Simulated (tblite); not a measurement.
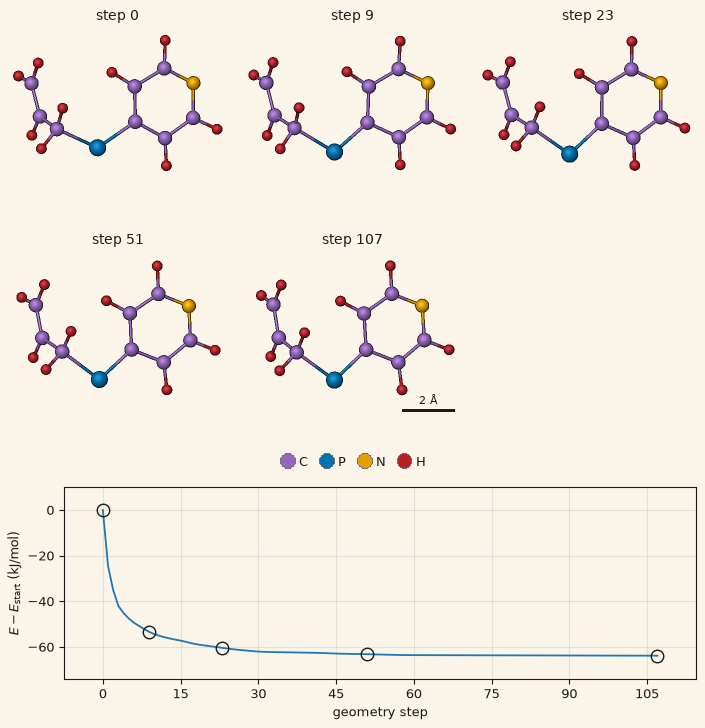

Frames of a relaxation of C8H9NP (charge −1), marked on the history of the run. Style: ball-and-stick. Shown face on.

Computed with GFN2-xTB geometry optimisation, gas phase (tblite). 

> Describe the path.

The energy falls by 63.8 kJ/mol in 107 geometry steps. An H atom moves most after the best rigid fit: 0.40 Å. By element the largest moves are H 0.40 Å, P 0.34 Å, C 0.30 Å, N 0.25 Å. Among the contacts that change: C–P 1.824 → 1.754 Å, C–P 1.865 → 1.899 Å, C–C 1.381 → 1.413 Å, C–C 1.349 → 1.325 Å. Bond angles that change, for instance: C–P–C 122.9° → 103.1°, C–C–P 102.2° → 111.1°, P–C–H 111.2° → 103.2°. From step 0 to 9: the P atom moves most (0.18 Å), energy −53.5 kJ/mol. From step 9 to 23: an H atom moves most (0.25 Å), energy −6.92 kJ/mol. From step 23 to 51: H atoms move most (0.18 Å), energy −2.78 kJ/mol. From step 51 to 107: an H atom moves most (0.19 Å), energy −0.65 kJ/mol.

The GFN2-xTB geometry optimisation behind this (19 atoms in its input) took 0.8 s (wall time) on one thread of Intel Xeon Platinum 8581C, with a peak memory of 0.18 GiB. The host was shared, so the time is rough.
